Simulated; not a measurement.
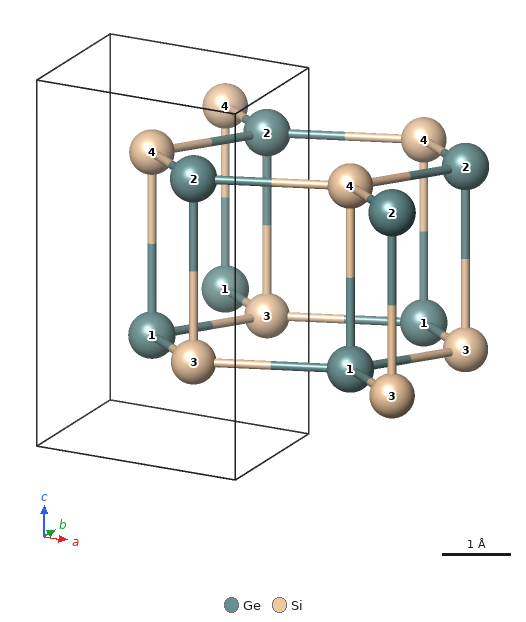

**Figure 1.** The structure (ball-and-stick view of the cell of the calculation, repeated 2 × 2 × 1, seen slightly off an axis; atoms are numbered from 1 in the order of the input).

## Run report: GeSi, Wannier-function calculation

GeSi (P6₃/mmc, 4 atoms in the cell), computed with maximally localised Wannier functions of r2SCAN bands, plane waves, PAW, no spin polarisation.

The structure was built on a prototype by a generator. The geometry comes from this level: r2SCAN. It belongs to a series of runs on one base structure; here: anion s p. Figures and captions count atoms from 1; the log counts them from 0 in places.

## What the program printed
```
scf.n_extra_bands = 6 over 18 filled bands (N_el = 36.0): the run solves 24 bands
Engine: dft, aarch64-unknown-linux-gnu
Pseudopotentials: kind: paw
Pseudopotential: Ge, paw, valence charge 14, recommended cutoff 500 eV (meta_gga), Ge.paw
Pseudopotential: Si, paw, valence charge 4, recommended cutoff 500 eV (meta_gga), Si.paw
Functional definition: r2SCAN
  parameter k0 = 0.174
  parameter k1 = 0.065
  parameter a1 = 4.9479
  exchange = r2scan_x(k0 = k0, k1 = k1, a1 = a1)
  correlation = r2scan_c
Crystal: 4 atoms, lattice volume = 83.587 Å³
Basis set: ecut = 500 eV, 2163 PW (Γ), exchange–correlation on 128×128×180 points (64 copies of the dense FFT grid, shifted against one another)
Bands: 24, of which v1, the nominal top of the filled ones, is band 18 counted from 1 (17 counted from 0)
Symmetry: 24 space group operations
Space group: P63/mmc (ITA 194), of the structure as read, at distance tolerance 4.4e-5 Å
k-points: 21 of 144
Non-local potential: Ge, projectors of the file, l = 0: 2, l = 1: 2, l = 2: 3, l = 3: 1
Non-local potential: Si, projectors of the file, l = 0: 2, l = 1: 2, l = 2: 2
PAW form: soft (Blöchl's): semilocal exchange-correlation on the pseudo side does not see the compensation charge
PAW frozen core: Ge, regenerated for the run's functional (the file was generated under x = pbe(κ = 0.804, μ = 0.2195149727645171), c = pbe(β = 0.06672455060314922))
PAW frozen core: Si, regenerated for the run's functional (the file was generated under x = pbe(κ = 0.804, μ = 0.2195149727645171), c = pbe(β = 0.06672455060314922))
PAW one-centre angular grid: Ge, 590 points (default); XC on 160 Gauss nodes
PAW one-centre angular grid: Si, 302 points (default); XC on 160 Gauss nodes
Initial density: superposition of atomic densities (neutral atoms: chi_scale 0, normalization atom), corrected by the library's trained network
Initial wavefunctions: pseudopotential atomic-orbital guess
Functional: x = r2scan, c = r2scan; τ floored in thin density (d = 2e-4 eV/Å³)
SCF iter   1: F=—  HF=-9882.059806 eV  |F-HF|=—  |Δ(HF+E_count)|=         —  Δρ=6.78e-3  dr2=3.96e-2  dr2_τ=1.00e-2  ethr=1.77e-3  ⟨swp⟩=6.5  Hψ=2502  notcnv=0
preconditioner: auto → LDOS  [insulator: Δε(μ)=0.135 eV  Ē_g=9.160 eV  σ=0.020 eV  W_gap=0.74  n_scr=22 (ndim 8)  ℏωp=16.2 eV  f_vac=0.022  D(μ)=1.61/eV (n_scr^D=8)  ε∞_Penn≈4.1  β→1.0]
SCF iter   2: F=—  HF=-9882.091139 eV  |F-HF|=—  |Δ(HF+E_count)|=   3.13e-2  Δρ=4.53e-3  dr2=1.04e-2  dr2_τ=9.23e-5  ethr=1.10e-4  ⟨swp⟩=3.0  Hψ=1231  notcnv=0  defer=25
SCF iter   3: F=—  HF=-9882.077394 eV  |F-HF|=—  |Δ(HF+E_count)|=   1.37e-2  Δρ=1.05e-3  dr2=8.11e-4  dr2_τ=1.17e-5  ethr=2.89e-5  ⟨swp⟩=2.0  Hψ=960  notcnv=0  defer=25
SCF iter   4: F=—  HF=-9882.077151 eV  |F-HF|=—  |Δ(HF+E_count)|=   2.43e-4  Δρ=2.04e-4  dr2=3.28e-5  dr2_τ=1.60e-7  ethr=2.25e-6  ⟨swp⟩=2.0  Hψ=940  notcnv=0  defer=25
SCF iter   5: F=—  HF=-9882.077150 eV  |F-HF|=—  |Δ(HF+E_count)|=   1.20e-6  Δρ=1.65e-5  dr2=1.10e-7  dr2_τ=6.11e-9  ethr=9.11e-8  ⟨swp⟩=2.0  Hψ=861  notcnv=0  defer=25
SCF iter   6: F=-9882.077150 eV  HF=-9882.077150 eV  |F-HF|=3.31e-9  |Δ(HF+E_count)|=   1.96e-7  Δρ=1.75e-6  dr2=2.01e-9  dr2_τ=3.30e-11  ethr=2.78e-10  ⟨swp⟩=7.2  Hψ=1649  notcnv=0
SCF 1 converged in 6 iterations: F = -9882.077150 eV  dr2 = 2.01e-9
  greatest PAW one-centre occupation: 0.998 electrons in one spin orbital (limit 2), on the Ge atom at site 1 (counted from 0), in its partial waves of l = 2
```

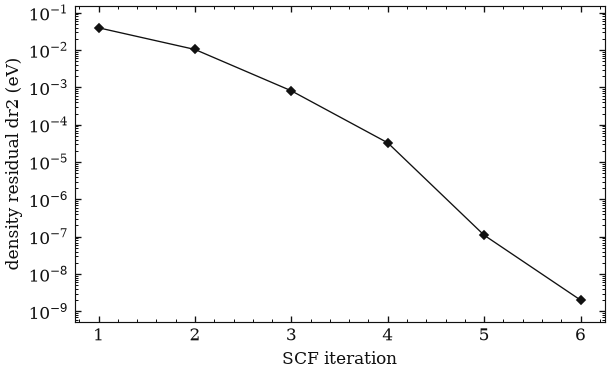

**Figure 2.** Convergence of the self-consistent field: density residual dr2 against the SCF iteration. The residual falls at every step.

```
NSCF: frozen V_eff on 93 k-points
NSCF: frozen V_eff on 25 k-points
the Wannier pass solved 25 of the 144 points of its mesh, and has the states at the others by symmetry: states obtained by the crystal's operations at points that were solved too leave a residual of 3.29e-13 eV (read by the count's bands and the next), within 5.56e-6 eV
NSCF: frozen V_eff on 25 k-points
the Wannier pass solved 25 of the 144 points of its mesh, and has the states at the others by symmetry: states obtained by the crystal's operations at points that were solved too leave a residual of 2.38e-13 eV (read by the count's bands and the next), within 5.56e-6 eV
SCF converged after 6 iterations
Free energy (F): -9882.077150 eV
Harris-Foulkes:  -9882.077150 eV  (|F-HF|=3.31e-9)
Internal energy: -9882.075179 eV  (E = F + TS)
E sigma→0 (E₀):  -9882.076165 eV
Entropy (-TS):   -0.001971 eV (-0.493 meV/atom)
Fermi energy:    7.755494 eV
--- Per-component energies (eV) ---
  E_band       = -315.732806
  E_kinetic    = 300.963520
  E_local      = -5265.882809  (includes V_loc(G=0)·N_el)
  E_nonlocal   = 888.153535
  E_hartree    = 2318.254643
  E_xc         = -240.515192
  E_vxc        = -234.863873  (∫ρ·V_xc dr)
  E_paw        = -5104.841954  (= ΣΔE_a)
  E_vpaw       = -652.438363  (= ΣTr[D̂ρ^β])
  E_aug_tail   = 0.000050  (compensation charges beyond the density's cutoff)
  E_vtau       = 11.824415  (kinetic-family band-sum trace: ∫τ·v_τ [+ j·A + Jᵃ·Aᵃ] dr)
  E_ewald      = -2775.882574
  E_core_change = -2.324397  (= ΣΔE_core)
  E_smearing   = -0.001971  (= −TS)
  E_closure    = 0.000000  (closes the sum)
  Σ components = -9882.077150   (vs F -9882.077150, Δ=0.00e0)
--- Band table (eV; the first three rows and the last of 21) ---
  k-point 0: bands = ["-17.4931", "-17.4797", "-17.4563", "-17.4563", "-17.4562", "-17.4562", "-17.4538", "-17.4538", "-17.4387", "-17.4387", "-5.5569", "-2.0147", "1.6007", "4.4597", "4.7661", "4.7661", "7.2592", "7.2592", "8.9742", "9.3397", "9.3397", "9.5107", "12.2084", "12.2084"]
  k-point 1: bands = ["-17.4908", "-17.4813", "-17.4589", "-17.4589", "-17.4575", "-17.4575", "-17.4489", "-17.4489", "-17.4397", "-17.4397", "-5.2565", "-3.0230", "3.1956", "4.7827", "5.0241", "5.0241", "6.7167", "6.7167", "7.1162", "9.6127", "9.6127", "10.1885", "11.5141", "11.5141"]
  k-point 2: bands = ["-17.4858", "-17.4858", "-17.4593", "-17.4593", "-17.4593", "-17.4593", "-17.4432", "-17.4432", "-17.4432", "-17.4432", "-4.3737", "-4.3737", "5.5466", "5.5466", "5.7489", "5.7489", "5.7489", "5.7489", "6.4910", "6.4910", "10.3984", "10.3984", "10.3984", "10.3984"]
  k-point 20: bands = ["-17.4821", "-17.4821", "-17.4555", "-17.4555", "-17.4527", "-17.4527", "-17.4469", "-17.4469", "-17.4464", "-17.4464", "-1.8872", "-1.8872", "-1.0998", "-1.0998", "3.0234", "3.0234", "8.7422", "8.7422", "8.9020", "8.9020", "12.3399", "12.3399", "12.8789", "12.8789"]
Wannier search: line search 1 of at most 3000: gauge-dependent spread (as the search counts it) 8.4549655 Å², largest recent change 2.2e0 Å² and fall left 3.4e-2 Å² against conv_tol 1.0e-8 Å², 0 stops escaped
```

## File rho_z.tsv
```
# z_ang	rho[e/angstrom^3]
# format = dft-planar-average/11
# lattice	4.181258487	0.000000000	0.000000000
# lattice	-2.090629243	3.621076069	0.000000000
# lattice	0.000000000	0.000000000	5.520704264
# sites	4
# site	32	-0.000000000	2.414050713	1.380176066
# site	32	2.090629243	1.207025357	4.140528198
# site	14	2.090629243	1.207025357	1.380176066
# site	14	-0.000000000	2.414050713	4.140528198
0.000000	1.116793e-1
0.122682	1.152617e-1
0.245365	1.261255e-1
0.368047	1.445085e-1
0.490729	1.706886e-1
0.613412	2.067598e-1
0.736094	2.582576e-1
0.858776	3.415577e-1
0.981459	4.979773e-1
1.104141	7.754476e-1
1.226823	1.133363e0
1.349505	1.366842e0
1.472188	1.282020e0
1.594870	9.537733e-1
1.717552	6.204545e-1
1.840235	4.070809e-1
1.962917	2.940245e-1
2.085599	2.299943e-1
2.208282	1.872442e-1
2.330964	1.565611e-1
2.453646	1.343723e-1
2.576329	1.197655e-1
2.699011	1.125737e-1
2.821693	1.125737e-1
2.944376	1.197655e-1
3.067058	1.343723e-1
3.189740	1.565611e-1
3.312423	1.872442e-1
3.435105	2.299943e-1
3.557787	2.940245e-1
3.680470	4.070809e-1
3.803152	6.204545e-1
3.925834	9.537733e-1
4.048516	1.282020e0
4.171199	1.366842e0
4.293881	1.133363e0
4.416563	7.754476e-1
4.539246	4.979773e-1
4.661928	3.415577e-1
4.784610	2.582576e-1
4.907293	2.067598e-1
5.029975	1.706886e-1
5.152657	1.445085e-1
5.275340	1.261255e-1
5.398022	1.152617e-1
```

## File wannier.spreads.toml
```
omega_i_ang2 = 19.937870174165482
omega_d_ang2 = 0.07858595677087202
omega_od_ang2 = 3.8455755634484716
omega_total_ang2 = 23.862031694384825
least_projectability = 0.5104464965016281
b_vectors_match_mmn = true
n_iter = 37
converged = true
rejected_fitted_steps = 2

[[wannier]]
r = [0.8734733085077224, 1.9097505979150997, 1.3801823340560548]
spread = 2.169612423798541

[[wannier]]
r = [1.2171558248562564, 1.711325433637586, 4.140533079393841]
spread = 2.169612642278743

[[wannier]]
r = [2.0906292873808927, 0.19842517089175904, 4.140535199414966]
spread = 2.16961281478655

[[wannier]]
r = [2.9641025524817177, 1.7113254412841137, 4.1405361538297125]
spread = 2.1696129546174987

[[wannier]]
r = [0.0000000016191049056201935, 3.422650810985308, 1.380181281749108]
spread = 2.1696137896915335

[[wannier]]
r = [-0.8734733235109635, 1.9097507590155665, 1.3801806511700856]
spread = 2.1696145173689327

[[wannier]]
r = [2.0906292388250103, 1.2070253480891526, 4.140503822595369]
spread = 5.422172658488385

[[wannier]]
r = [0.00000000042786393539586006, 2.414050706845436, 1.380156228323754]
spread = 5.422179893353988

[[curvature_check]]
after_line_search = 12
omega_tilde_before_ang2 = 6.596153374246543
krylov_steps = 42
lowest_ritz_value_ang2 = -5.315232518905729
residual_ang2 = 3.764061813109237e-17
settled = true
first_negative_step = 3
curvature_along_ang2 = -5.077363907014928
angle_rad = 0.8748544017762864
omega_tilde_after_ang2 = 5.1864344126317805
outcome = "escaped"

[[curvature_check]]
after_line_search = 37
omega_tilde_before_ang2 = 3.924161520219344
krylov_steps = 27
lowest_ritz_value_ang2 = 0.2661385663554348
residual_ang2 = 2.666103056306992e-9
settled = true
outcome = "no-negative-curvature"
```

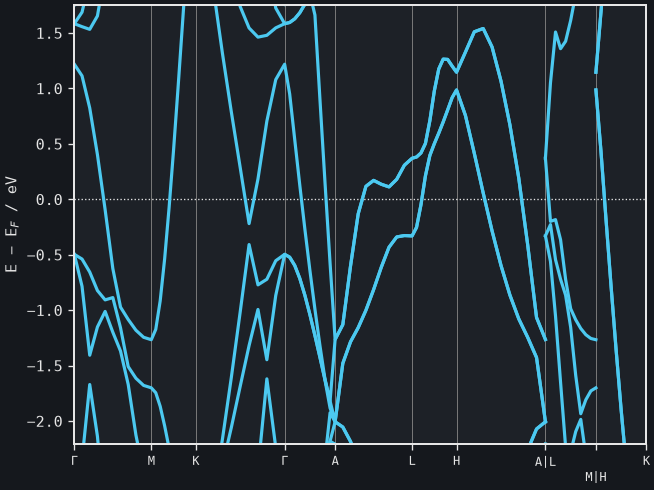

**Figure 3.** Band structure along Γ–M–K–Γ–A–L–H–A|L–M|H–K, with energies from the Fermi level. Bands cross the Fermi level: a metal at this level of theory.

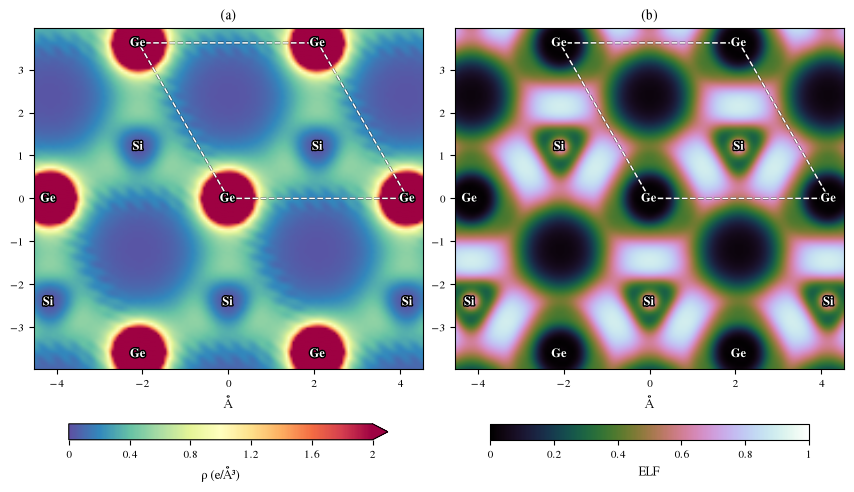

**Figure 4.** (a) valence electron density; (b) ELF on the (001) plane of the conventional cell. The section cuts through Ge and Si sites. Si–Ge (2.41 Å): the density is about 0.52 e/Å³ at the midpoint; the ELF peaks at about 0.90 between the atoms, as expected for localised, shared-pair bonding. Away from the nuclei the density in this plane falls to 0.03 e/Å³ at its lowest. In a PAW calculation such maps are meaningful between the atoms, not at the nuclei.

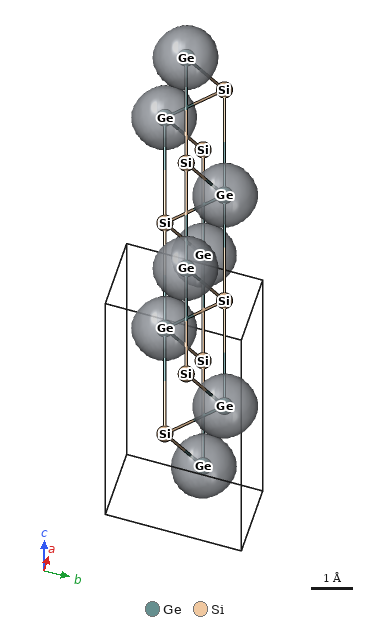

**Figure 5.** Isosurface of the valence charge density (pseudo) at 0.8 e/Å³ (grey), seen at an oblique angle. Sticks mark near contacts. The outline is the cell set on symmetry axes. At this value the density breaks into separate islands; it holds about 55 % of the electrons treated as valence (semicore included). It is pinched off along the Si–Ge (2.41 Å) and Si–Ge (2.76 Å) contacts. On the grid the lowest density along these lines, outside the cores, is 0.5 e/Å³ (Si–Ge, 2.41 Å) and 0.28 e/Å³ (Si–Ge, 2.76 Å).

This output came from the following input.

## Input file
```yaml
crystal:
  lattice:
    - [4.1812584869, 0.0, 0.0]
    - [-2.0906292435, 3.6210760695, 0.0]
    - [0.0, 0.0, 5.5207042643]
  atoms:
    - { symbol: Ge, position: [0.3333333333, 0.6666666667, 0.25] }
    - { symbol: Ge, position: [0.6666666667, 0.3333333333, 0.75] }
    - { symbol: Si, position: [0.6666666667, 0.3333333333, 0.25] }
    - { symbol: Si, position: [0.3333333333, 0.6666666667, 0.75] }
kpoints:
  mp_grid: { grid: [6, 6, 4] }
  band_path:
    path:
      - [[0.0, 0.0, 0.0], [0.5, -1.116722930121e-17, 0.0], [0.3333333333333, 0.3333333333333, 0.0], [0.0, 0.0, 0.0], [0.0, 0.0, 0.5], [0.5, -1.116722930121e-17, 0.5], [0.3333333333333, 0.3333333333333, 0.5], [0.0, 0.0, 0.5]]
      - [[0.5, -1.116722930121e-17, 0.5], [0.5, -1.116722930121e-17, 0.0]]
      - [[0.3333333333333, 0.3333333333333, 0.5], [0.3333333333333, 0.3333333333333, 0.0]]
    npoints: 10
hamiltonian:
  xc: r2scan
scf:
  occupations: { method: fermi_dirac, width: 0.02 }
  n_extra_bands: 6
output:
  forces: false
  stress: false
  eigenvalues: true
  wannier:
    kmesh: [6, 6, 4]
    projections: [{ species: Ge, l: s, shell: 4 }, { species: Ge, l: p, shell: 4 }]
    minimise: true
    write_hr: true
    conv_tol: 1.0e-08
    max_iter: 3000
  write_density: true
  write_potential: true
  elf: true
  volumetric_format: npy
```

## File wannier.win
```
! dft wannier90 interface
! projections by site (counted from 0) and shell: 0 4S, 1 4S, 0 4P, 1 4P
! states of the run's bands (counted from 1): combinations of 11-20
! their least projectability: 0.5104
num_bands = 8
num_wann  = 8
num_iter  = 2000
conv_tol = 1e-8
conv_window = 5
guiding_centres = true
write_hr = true

begin unit_cell_cart
Ang
        4.181258486931937    2.886752240677942e-11                      0.0
      -2.0906292434909686        3.621076069457908                      0.0
                      0.0                      0.0             5.5207042643
end unit_cell_cart

begin atoms_frac
Ge        0.3333333333333333       0.6666666666666666                     0.25
Ge        0.6666666666666666       0.3333333333333333                     0.75
Si        0.6666666666666666       0.3333333333333333                     0.25
Si        0.3333333333333333       0.6666666666666666                     0.75
end atoms_frac

mp_grid = 6 6 4
```

Command:
```bash
dft run input.yaml --threads 4 --pin off --max-ram 3686MiB --backend cpu --events-out ev --progress --plain --runs-dir out
```

## Results in brief

| quantity | value |
| --- | --- |
| outcome | converged |
| space group (tolerance 0.01 Å) | P6₃/mmc (194) |
| electrons treated | 36 |
| free energy | −9882.0772 eV |
| total spread of the Wannier functions | 23.862 Å² |
| Fermi energy | 7.755 eV |
| band gap | none (metallic) |
| hardware | 4 threads of Arm Neoverse N1, 16 GiB of memory available, shared host |
| wall time | 14 s (CPU time 53 s) |
| peak memory | 0.58 GiB |

Warnings of the run: the eigensolver left some states unconverged.
